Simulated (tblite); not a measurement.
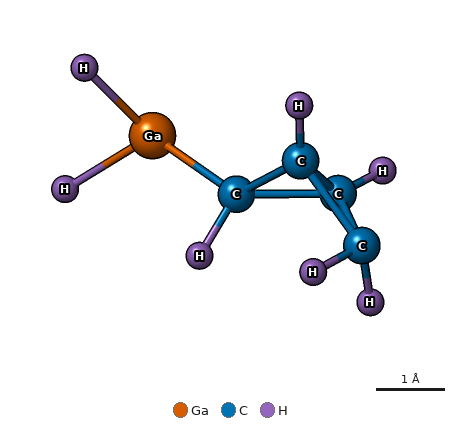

C4H7Ga, before the relaxation. Style: ball-and-stick. Shown at a tilt.

Level of theory: GFN2-xTB geometry optimisation, gas phase in tblite.

```xyz
12

Ga    2.2396    0.1364   -0.3990
C     0.3654    0.1723    0.0591
C    -0.7672   -0.8651   -0.0099
C    -2.0101    0.0784    0.1547
C    -0.8370    0.1963   -0.8658
H     3.3457    1.1682    0.2972
H     3.0105   -1.1627    0.2619
H     0.3512    0.7383    1.0208
H    -0.7620   -1.8830    0.0150
H    -2.1032    1.1242    0.0677
H    -1.9049   -0.0219    1.2479
H    -0.9268    0.3179   -1.8756
```

Predict the outcome.

After 107 geometry steps the energy has fallen by 501.6 kJ/mol. The atom that moves furthest after the best rigid fit is H10 (1.63 Å). By element the largest moves are H 1.63 Å, C 0.46 Å, Ga 0.38 Å. Near-neighbour distances that change, for instance: C3–C5 1.365 → 1.481 Å, Ga1–H6 1.665 → 1.583 Å, Ga1–C2 1.930 → 2.009 Å, C3–C4 1.569 → 1.495 Å. Bond angles that change, for instance: C5–C4–H10 86.4° → 117.9°, C3–C4–H11 88.5° → 118.8°, H6–Ga1–H7 90.6° → 115.2°.

Final geometry:

```xyz
12

Ga    2.2645   -0.0068   -0.0449
C     0.3632    0.4249    0.4403
C    -0.6200   -0.7133    0.3347
C    -1.8470    0.1215    0.1530
C    -0.6340    0.3577   -0.6887
H     3.5389    0.6501    0.6251
H     2.5710   -1.0736   -1.1747
H     0.1561    1.1683    1.2203
H    -0.4759   -1.7743    0.2618
H    -2.7097   -0.3385   -0.3164
H    -2.1030    0.8478    0.9173
H    -0.5029    0.3355   -1.7537
```

After the run, drawn alike:

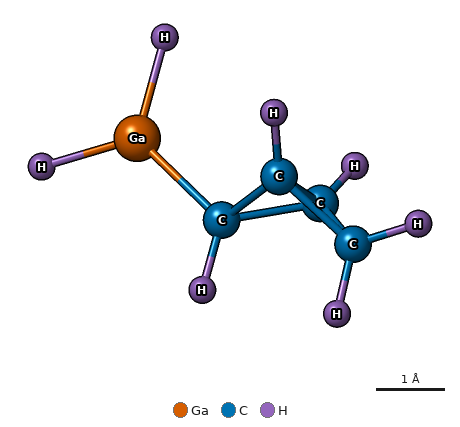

Run time: the GFN2-xTB geometry optimisation behind this (12 atoms in its input) took 0.41 s (wall time) on one thread of Intel Xeon Platinum 8488C, with a peak memory of 0.18 GiB. The host was shared with other jobs, which can slow a run.
